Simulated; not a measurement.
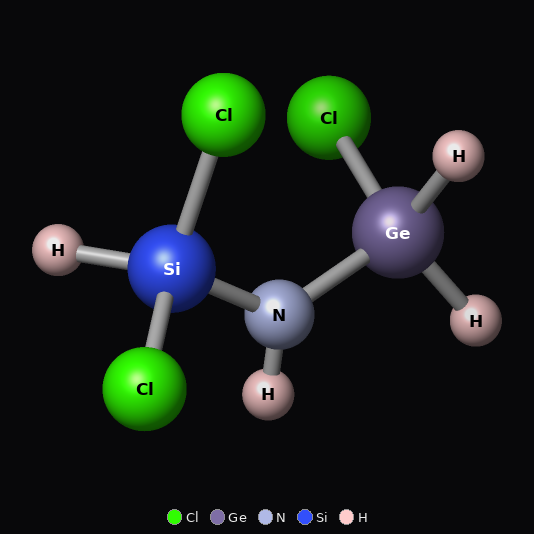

The computed structure is the end point of a PBE0-D4/def2-TZVP optimisation. No frequency run is at hand to confirm it as a minimum. Properties computed with RKS B3LYP-D4/def2-TZVPP.

Predict the main results.

The species is Cl3GeH4NSi (`[Cl][GeH2][NH][SiH](Cl)Cl`).
- dipole moment: 2.10 D
- HOMO energy (Kohn–Sham orbital): −8.12 eV
- LUMO energy (Kohn–Sham orbital): −0.42 eV
- HOMO–LUMO gap: 7.69 eV
- dispersion correction: −60.7 kJ/mol

Cost: the B3LYP-D4/def2-TZVPP single point behind this (10 atoms in its input) took 2.8 s on one NVIDIA H100 GPU, with 2 threads of AMD EPYC 7R13. The host and GPU were shared, and the program was a development build.
